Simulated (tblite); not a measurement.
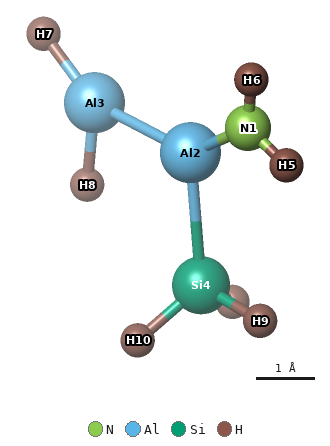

The structure as given in the input (ball-and-stick view, seen at a tilt; atoms are numbered from 1 in the order of the input). Sticks mark near contacts. Bond lengths as drawn: Al–Al 2.52 Å, Al–H 1.61 Å, Al–N 1.79 Å, Al–Si 2.47 Å, H–N 1.02 Å and H–Si 1.48 to 1.49 Å.

**Al2SiNH7: dissociation calculation**

Al2SiNH7, SMILES [NH2][Al]([AlH2])[SiH3], computed with IPEA1-xTB, U-SCC (tblite 0.8.0).

The geometry comes from this level: GFN2-xTB.

Input (calc.py)
```python
import json
import numpy as np
from tblite.interface import Calculator
from tblite.interface import symbols_to_numbers

geometry = """
N     -0.429660     2.357890     0.206080
Al     0.223580     0.695920     0.301960
Al     2.055100    -0.723410     1.281650
Si    -1.012230    -1.040470    -0.939860
H     -1.310220     2.555080    -0.266920
H     -0.082890     3.246900     0.556200
H      3.369950    -0.873190     2.197440
H      1.499780    -2.051870     0.552570
H     -2.182950    -0.323960    -1.528780
H     -0.445520    -1.697760    -2.136700
H     -1.684930    -2.145140    -0.223650
"""
lines = [l.split() for l in geometry.strip().splitlines()]
symbols = [l[0] for l in lines]
numbers = np.array(symbols_to_numbers(symbols))
positions = np.array([l[1:4] for l in lines], float) / 0.5291772

def run(atoms, charge, uhf):
    xtb = Calculator("IPEA1-xTB", numbers[atoms], positions[atoms], charge=charge, uhf=uhf)
    xtb.set("verbosity", 0)
    xtb.add("spin-polarization", 1.0)
    return xtb.singlepoint()

result = run(list(range(len(numbers))), 0, 0)
a, b = [0, 1, 3, 4, 5, 8, 9, 10], [2, 6, 7]  # atoms on either side of the bond
channels = [[0, 1, 0, 1], [1, 0, -1, 0], [-1, 0, 1, 0]]  # charge and unpaired electrons of a, then of b
print(f"whole molecule: E = {result.get('energy'):.8f} Eh")
print("fragment a:", " ".join(symbols[i] for i in a), "  fragment b:", " ".join(symbols[i] for i in b))
de = []
for qa, na, qb, nb in channels:
    ea, eb = run(a, qa, na).get("energy"), run(b, qb, nb).get("energy")
    de.append(float(ea + eb - result.get("energy")))
    print(f"a({qa:+d}, {na}) + b({qb:+d}, {nb}): E(a) = {ea:.6f}, E(b) = {eb:.6f} Eh, snapping energy {de[-1] * 27.211386:.3f} eV")
out = {k: np.asarray(result.get(k)).tolist() for k in ("energy", "gradient", "charges", "dipole", "orbital-energies", "orbital-occupations")}
out.update(symbols=symbols, positions=(positions * 0.529177210903).tolist(), snap=de)
json.dump(out, open("results.json", "w"))
```

Command:
```bash
python calc.py
```

Log
```
whole molecule: E = -12.21528632 Eh
fragment a: N Al Si H H H H H   fragment b: Al H H
a(+0, 1) + b(+0, 1): E(a) = -9.776379, E(b) = -2.308362 Eh, snapping energy 3.552 eV
a(+1, 0) + b(-1, 0): E(a) = -9.389264, E(b) = -2.526716 Eh, snapping energy 8.145 eV
a(-1, 0) + b(+1, 0): E(a) = -10.009666, E(b) = -1.864169 Eh, snapping energy 9.291 eV
```

Results in brief

| quantity | value |
| --- | --- |
| outcome | converged |
| total energy | −12.215286 hartree |
| basis functions | 46 |
| largest force | 1.556 eV/Å |
| HOMO | −9.93 eV |
| LUMO | −6.94 eV |
| dipole moment | 4.56 D |
| hardware | 1 thread of Intel Xeon @ 2.50GHz (Skylake/Cascade Lake), 189 GiB of memory available, shared host |
| wall time | 0.71 s |
| peak memory | 0.069 GiB |
